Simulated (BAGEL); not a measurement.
**C2H3FP2 (SMILES FC1=CP1P) at HF/STO-3G (density fitting with qzvpp-jkfit)**

What is the vertical ionisation energy of C2H3FP2 at HF/STO-3G (density fitting with qzvpp-jkfit)? 

The calculation is run with BAGEL 1.2.2.

1 further run of the same task is left out (it didn't finish). Runs told in other sessions of the task aren't counted.

### Step 1. The structure to begin with

C2H3FP2 has 8 atoms, charge 0, and is taken as a singlet. SMILES: `FC1=CP1P`. The shape is that of a GFN2-xTB optimisation. This is one conformer, not always the lowest.

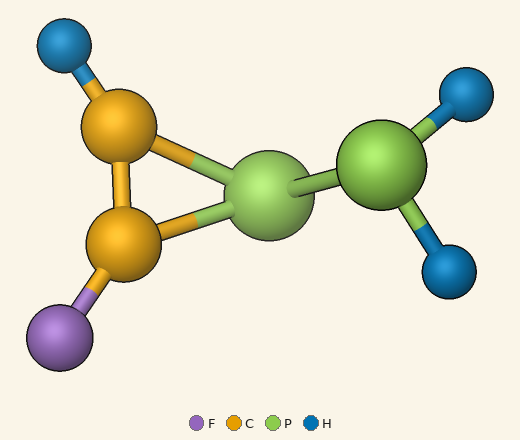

The structure, seen from a chosen angle (fluorine purple, carbon amber, phosphorus green, hydrogen blue).

### Step 2. The energy at HF/STO-3G (density fitting with qzvpp-jkfit)

Input file job.json:

```json
{ "bagel": [

{
  "title": "molecule",
  "basis": "sto-3g",
  "df_basis": "qzvpp-jkfit",
  "angstrom": true,
  "geometry": [
    { "atom": "F", "xyz": [    1.185660,   -1.944360,    1.250850 ] },
    { "atom": "C", "xyz": [    0.667300,   -0.754210,    1.038980 ] },
    { "atom": "C", "xyz": [    0.907780,    0.522900,    1.127050 ] },
    { "atom": "P", "xyz": [   -0.819120,    0.169290,    0.513460 ] },
    { "atom": "P", "xyz": [   -0.551180,    0.213760,   -1.659030 ] },
    { "atom": "H", "xyz": [    1.618770,    1.270700,    1.394380 ] },
    { "atom": "H", "xyz": [   -1.549820,   -0.737680,   -1.859500 ] },
    { "atom": "H", "xyz": [   -1.459390,    1.259600,   -1.806180 ] }
  ]
},
{
  "title": "hf"
},
{
  "title": "print",
  "file": "orbitals.molden",
  "orbitals": true
}

]}
```

Command:

```
BAGEL_NUM_THREADS=1 BAGEL job.json > job.out
```

Standard output:

```text
* using 1 threads per process

  ===============================================================
  ===============================================================

  *** Geometry ***

  { "atom" : "F", "xyz" : [      2.240573,     -3.674308,      2.363764 ] },
  { "atom" : "C", "xyz" : [      1.261014,     -1.425250,      1.963388 ] },
  { "atom" : "C", "xyz" : [      1.715456,      0.988138,      2.129816 ] },
  { "atom" : "P", "xyz" : [     -1.547912,      0.319912,      0.970299 ] },
  { "atom" : "P", "xyz" : [     -1.041579,      0.403948,     -3.135112 ] },
  { "atom" : "H", "xyz" : [      3.059032,      2.401275,      2.634996 ] },
  { "atom" : "H", "xyz" : [     -2.928735,     -1.394013,     -3.513946 ] },
  { "atom" : "H", "xyz" : [     -2.757847,      2.380299,     -3.413186 ] },

  Number of auxiliary basis functions:      537

  Since a DF basis is specified, we compute 2- and 3-index integrals:
    o Being stored without compression. Storage requirement is 0.006 GB

  Number of basis functions:       36
  Number of electrons      :       54

    * METHOD: MOLECULE                             0.24

  *** RHF ***

  === Nuclear Repulsion ===
   259.6044263352

      * DIIS with orbital gradients will be used.

  === RHF iteration (sto-3g) ===
      0       -848.25151705          0.01100282           0.04
      1       -848.29877254          0.00455403           0.04
      2       -848.30580430          0.00125166           0.04
      3       -848.30672256          0.00047003           0.04
      4       -848.30684191          0.00009245           0.04
      5       -848.30685043          0.00003178           0.04
      6       -848.30685138          0.00001390           0.04
      7       -848.30685161          0.00000688           0.04
      8       -848.30685169          0.00000163           0.04
      9       -848.30685169          0.00000049           0.04
     10       -848.30685169          0.00000022           0.04
     11       -848.30685169          0.00000006           0.04
     12       -848.30685169          0.00000002           0.04
     13       -848.30685169          0.00000001           0.04
    * SCF iteration converged.

    * Permanent dipole moment:
           (    0.216079,    -0.228538,    -0.008569) a.u.

    * METHOD: HF                                   0.63

    * METHOD: PRINT                                0.00

  ===============================================================
```

Wall time 1 s (1 thread of Arm Neoverse V1, shared host); peak memory 0.084 GiB.

### Step 3. The doublet cation, same level

Input file input.json:

```json
{ "bagel": [

{
  "title": "molecule",
  "basis": "sto-3g",
  "df_basis": "qzvpp-jkfit",
  "angstrom": true,
  "geometry": [
    { "atom": "F", "xyz": [    1.185660,   -1.944360,    1.250850 ] },
    { "atom": "C", "xyz": [    0.667300,   -0.754210,    1.038980 ] },
    { "atom": "C", "xyz": [    0.907780,    0.522900,    1.127050 ] },
    { "atom": "P", "xyz": [   -0.819120,    0.169290,    0.513460 ] },
    { "atom": "P", "xyz": [   -0.551180,    0.213760,   -1.659030 ] },
    { "atom": "H", "xyz": [    1.618770,    1.270700,    1.394380 ] },
    { "atom": "H", "xyz": [   -1.549820,   -0.737680,   -1.859500 ] },
    { "atom": "H", "xyz": [   -1.459390,    1.259600,   -1.806180 ] }
  ]
},
{
  "title": "uhf",
  "charge": 1,
  "nopen": 1
},
{
  "title": "print",
  "file": "orbitals.molden",
  "orbitals": true
}

]}
```

Command:

```
BAGEL_NUM_THREADS=1 BAGEL input.json > input.out
```

Standard output:

```text
* using 1 threads per process

  ===============================================================
  ===============================================================

  *** Geometry ***

  { "atom" : "F", "xyz" : [      2.240573,     -3.674308,      2.363764 ] },
  { "atom" : "C", "xyz" : [      1.261014,     -1.425250,      1.963388 ] },
  { "atom" : "C", "xyz" : [      1.715456,      0.988138,      2.129816 ] },
  { "atom" : "P", "xyz" : [     -1.547912,      0.319912,      0.970299 ] },
  { "atom" : "P", "xyz" : [     -1.041579,      0.403948,     -3.135112 ] },
  { "atom" : "H", "xyz" : [      3.059032,      2.401275,      2.634996 ] },
  { "atom" : "H", "xyz" : [     -2.928735,     -1.394013,     -3.513946 ] },
  { "atom" : "H", "xyz" : [     -2.757847,      2.380299,     -3.413186 ] },

  Number of auxiliary basis functions:      537

  Since a DF basis is specified, we compute 2- and 3-index integrals:
    o Being stored without compression. Storage requirement is 0.006 GB

  Number of basis functions:       36
  Number of electrons      :       54

    * METHOD: MOLECULE                             0.24

  *** Open-shell HF ***

  === Nuclear Repulsion ===
   259.6044263352

      * DIIS with orbital gradients will be used.

  === UHF iteration (sto-3g) ===
      0       -848.02389763          0.02659359           0.08
      1       -848.10103355          0.01057688           0.07
      2       -848.11269341          0.00451044           0.07
      3       -848.11557732          0.00148579           0.07
      4       -848.11706773          0.00101129           0.07
      5       -848.11820669          0.00078627           0.07
      6       -848.11946342          0.00029389           0.07
      7       -848.11960324          0.00016635           0.07
      8       -848.11969573          0.00008837           0.07
      9       -848.11972868          0.00006396           0.07
     10       -848.11975905          0.00004169           0.07
     11       -848.11978295          0.00003429           0.07
     12       -848.11979729          0.00003063           0.07
     13       -848.11981781          0.00002697           0.07
     14       -848.11984359          0.00002133           0.07
     15       -848.11987277          0.00000815           0.07
     16       -848.11987332          0.00000530           0.07
     17       -848.11987408          0.00000258           0.07
     18       -848.11987418          0.00000166           0.07
     19       -848.11987421          0.00000128           0.07
     20       -848.11987423          0.00000101           0.07
     21       -848.11987425          0.00000066           0.07
     22       -848.11987427          0.00000034           0.07
     23       -848.11987427          0.00000026           0.07
     24       -848.11987427          0.00000014           0.07
     25       -848.11987427          0.00000008           0.07
     26       -848.11987427          0.00000006           0.07
     27       -848.11987427          0.00000004           0.07
     28       -848.11987427          0.00000002           0.07
     29       -848.11987427          0.00000002           0.07
     30       -848.11987427          0.00000001           0.07
     31       -848.11987427          0.00000001           0.07
    * SCF iteration converged.

    * S^2 (UHF) is 0.8464

    * Permanent dipole moment:
           (    0.829156,    -0.776056,     0.608096) a.u.

    * METHOD: UHF                                  2.46

    * METHOD: PRINT                                0.00

  ===============================================================
```

Wall time 2.8 s (1 thread of Arm Neoverse V1, shared host); peak memory 0.084 GiB.

### Step 4. Outcome

Level: HF/STO-3G (density fitting with qzvpp-jkfit).

| quantity | value |
| --- | --- |
| singlet C2H3FP2: total energy | -848.30685 Eh |
| singlet C2H3FP2: dipole moment | 0.80 D |
| singlet C2H3FP2: HOMO energy | -5.78 eV |
| singlet C2H3FP2: LUMO energy | 8.74 eV |
| singlet C2H3FP2: HOMO–LUMO gap | 14.52 eV |
| doublet cation: total energy | -848.11987 Eh |
| doublet cation: ⟨S²⟩ | 0.846 |
| vertical ionisation energy (to the doublet cation) | 5.088 eV |

**Reading.** The vertical ionisation energy comes to 5.09 eV (491 kJ/mol). The negative HOMO energy of the first species, 5.78 eV, lies 0.69 eV above that difference. In a minimal basis such a difference can be off by several eV, whatever the method.
